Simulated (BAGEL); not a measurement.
# C2H2FOS+ (SMILES [O+]#CSCF) at HF/STO-3G (density fitting with qzvpp-jkfit)

Aim: the vertical ionisation energy of C2H2FOS+ at HF/STO-3G (density fitting with qzvpp-jkfit), from 2 runs. 

The results are computed with BAGEL 1.2.2.

7 further runs of the same task are left out: 7 set aside as unsound or not needed.

**1. Starting point**

The species is C2H2FOS+ (7 atoms), meant as a singlet with charge +1. As SMILES, `[O+]#CSCF`. The coordinates come from a GFN2-xTB relaxation. This is one conformer, not always the lowest.

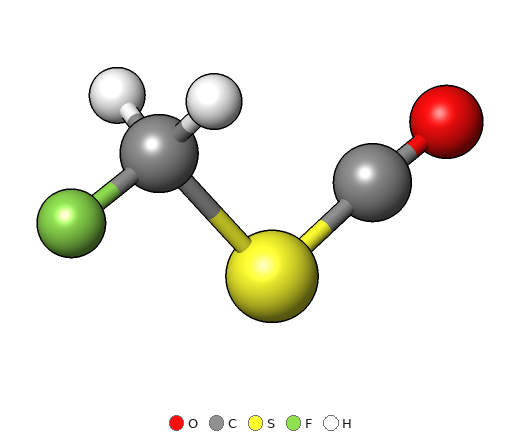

The structure, seen from a chosen angle (oxygen red, carbon grey, sulfur yellow, fluorine green, hydrogen white).

**2. A single-point energy at HF/STO-3G (density fitting with qzvpp-jkfit)**

File job.json:

```json
{ "bagel": [

{
  "title": "molecule",
  "basis": "sto-3g",
  "df_basis": "qzvpp-jkfit",
  "angstrom": true,
  "geometry": [
    { "atom": "O", "xyz": [    1.153380,   -2.061240,    1.320330 ] },
    { "atom": "C", "xyz": [    0.313410,   -1.527110,    0.783540 ] },
    { "atom": "S", "xyz": [   -0.933810,   -0.852070,    0.037060 ] },
    { "atom": "C", "xyz": [   -0.163870,    0.869330,   -0.439380 ] },
    { "atom": "F", "xyz": [   -1.126730,    1.487850,   -1.086250 ] },
    { "atom": "H", "xyz": [    0.072350,    1.398170,    0.489870 ] },
    { "atom": "H", "xyz": [    0.685270,    0.685070,   -1.105170 ] }
  ]
},
{ "title": "hf", "charge": 1 },
{ "title": "print", "file": "orbitals.molden", "orbitals": true }

]}
```

Run with:

```bash
$ BAGEL_NUM_THREADS=1 BAGEL job.json > job.out
```

Output:

```text
* using 1 threads per process

  ===============================================================
  ===============================================================

  *** Geometry ***

  { "atom" : "O", "xyz" : [      2.179572,     -3.895179,      2.495062 ] },
  { "atom" : "C", "xyz" : [      0.592259,     -2.885820,      1.480676 ] },
  { "atom" : "S", "xyz" : [     -1.764645,     -1.610179,      0.070033 ] },
  { "atom" : "C", "xyz" : [     -0.309669,      1.642796,     -0.830308 ] },
  { "atom" : "F", "xyz" : [     -2.129211,      2.811629,     -2.052715 ] },
  { "atom" : "H", "xyz" : [      0.136722,      2.642158,      0.925720 ] },
  { "atom" : "H", "xyz" : [      1.294973,      1.294595,     -2.088469 ] },

  Number of auxiliary basis functions:      468

  Since a DF basis is specified, we compute 2- and 3-index integrals:
    o Being stored without compression. Storage requirement is 0.004 GB

  Number of basis functions:       31
  Number of electrons      :       47

    * METHOD: MOLECULE                             0.17

  *** RHF ***

  === Nuclear Repulsion ===
   207.3863088261

      * DIIS with orbital gradients will be used.

  === RHF iteration (sto-3g) ===
      0       -640.56417483          0.02874357           0.02
      1       -640.68652794          0.02237745           0.02
      2       -640.77499090          0.00293780           0.02
      3       -640.77772803          0.00093052           0.02
      4       -640.77820661          0.00023295           0.02
      5       -640.77824653          0.00007537           0.02
      6       -640.77825086          0.00003515           0.02
      7       -640.77825187          0.00001605           0.02
      8       -640.77825212          0.00000535           0.02
      9       -640.77825214          0.00000193           0.02
     10       -640.77825214          0.00000067           0.02
     11       -640.77825214          0.00000026           0.02
     12       -640.77825214          0.00000011           0.02
     13       -640.77825214          0.00000005           0.02
     14       -640.77825214          0.00000002           0.02
     15       -640.77825214          0.00000001           0.02
     16       -640.77825214          0.00000001           0.02
    * SCF iteration converged.

    * Permanent dipole moment:
           (   -0.714437,     0.387041,    -0.444451) a.u.

    * METHOD: HF                                   0.41

    * METHOD: PRINT                                0.00

  ===============================================================
```

Run time: 0.7 s. Hardware: 1 thread of Arm Neoverse V1, shared host.

**3. Doublet [C2H2FOS]2+ at the same level**

File job.json:

```json
{ "bagel" : [

{
  "title" : "molecule",
  "basis" : "sto-3g",
  "df_basis" : "qzvpp-jkfit",
  "angstrom" : "true",
  "geometry" : [
    { "atom" : "O", "xyz" : [    1.153380,   -2.061240,    1.320330 ] },
    { "atom" : "C", "xyz" : [    0.313410,   -1.527110,    0.783540 ] },
    { "atom" : "S", "xyz" : [   -0.933810,   -0.852070,    0.037060 ] },
    { "atom" : "C", "xyz" : [   -0.163870,    0.869330,   -0.439380 ] },
    { "atom" : "F", "xyz" : [   -1.126730,    1.487850,   -1.086250 ] },
    { "atom" : "H", "xyz" : [    0.072350,    1.398170,    0.489870 ] },
    { "atom" : "H", "xyz" : [    0.685270,    0.685070,   -1.105170 ] }
  ]
},
{
  "title" : "uhf",
  "charge" : 2,
  "nopen" : 1
},
{
  "title" : "print",
  "file" : "orbitals.molden",
  "orbitals" : "true"
}

]}
```

Run with:

```bash
$ BAGEL_NUM_THREADS=1 BAGEL job.json > job.out
```

Output:

```text
* using 1 threads per process

  ===============================================================
  ===============================================================

  *** Geometry ***

  { "atom" : "O", "xyz" : [      2.179572,     -3.895179,      2.495062 ] },
  { "atom" : "C", "xyz" : [      0.592259,     -2.885820,      1.480676 ] },
  { "atom" : "S", "xyz" : [     -1.764645,     -1.610179,      0.070033 ] },
  { "atom" : "C", "xyz" : [     -0.309669,      1.642796,     -0.830308 ] },
  { "atom" : "F", "xyz" : [     -2.129211,      2.811629,     -2.052715 ] },
  { "atom" : "H", "xyz" : [      0.136722,      2.642158,      0.925720 ] },
  { "atom" : "H", "xyz" : [      1.294973,      1.294595,     -2.088469 ] },

  Number of auxiliary basis functions:      468

  Since a DF basis is specified, we compute 2- and 3-index integrals:
    o Being stored without compression. Storage requirement is 0.004 GB

  Number of basis functions:       31
  Number of electrons      :       47

    * METHOD: MOLECULE                             0.18

  *** Open-shell HF ***

  === Nuclear Repulsion ===
   207.3863088261

      * DIIS with orbital gradients will be used.

  === UHF iteration (sto-3g) ===
      0       -639.93557773          0.06395278           0.08
      1       -640.04784930          0.06116243           0.07
      2       -640.10218153          0.04840392           0.06
      3       -640.22032165          0.00307217           0.08
      4       -640.22248411          0.00134834           0.08
      5       -640.22418439          0.00067170           0.07
      6       -640.22517091          0.00058464           0.07
      7       -640.22653146          0.00049685           0.08
      8       -640.22907165          0.00024077           0.07
      9       -640.22954557          0.00008398           0.08
     10       -640.22950373          0.00005813           0.06
     11       -640.22961572          0.00006934           0.07
     12       -640.22961603          0.00005217           0.07
     13       -640.22963448          0.00005217           0.08
     14       -640.22977635          0.00005944           0.07
     15       -640.22977059          0.00003334           0.07
     16       -640.22977740          0.00001384           0.07
     17       -640.22978194          0.00001079           0.08
     18       -640.22978174          0.00000143           0.09
     19       -640.22978180          0.00000179           0.07
     20       -640.22978194          0.00000066           0.07
     21       -640.22978196          0.00000039           0.07
     22       -640.22978197          0.00000014           0.08
     23       -640.22978197          0.00000006           0.09
     24       -640.22978197          0.00000006           0.07
     25       -640.22978197          0.00000002           0.07
     26       -640.22978197          0.00000002           0.08
     27       -640.22978197          0.00000001           0.08
    * SCF iteration converged.

    * S^2 (UHF) is 0.9892

    * Permanent dipole moment:
           (   -0.822953,     0.967597,    -0.746662) a.u.

    * METHOD: UHF                                  2.26

    * METHOD: PRINT                                0.01

  ===============================================================
```

It took 2.6 s on 1 thread of Arm Neoverse V1, shared host.

**4. Summary of results**

At HF/STO-3G (density fitting with qzvpp-jkfit):

```
                                            quantity          value
                      singlet C2H2FOS+: total energy  -640.77825 Eh
                       singlet C2H2FOS+: HOMO energy      -16.21 eV
                       singlet C2H2FOS+: LUMO energy       -2.06 eV
                     singlet C2H2FOS+: HOMO–LUMO gap       14.15 eV
                   doublet [C2H2FOS]2+: total energy  -640.22978 Eh
                           doublet [C2H2FOS]2+: ⟨S²⟩          0.989
vertical ionisation energy (to the doublet dication)      14.925 eV
```

Removing an electron at fixed nuclei costs 14.92 eV (1440 kJ/mol). −ε(HOMO) before ionisation, 16.21 eV, is 1.29 eV above this ionisation energy. In a minimal basis such a difference can be off by several eV, whatever the method. ⟨S²⟩ (doublet [C2H2FOS]2+) is 0.99 where a pure doublet has 0.75: the reference is spin-contaminated.
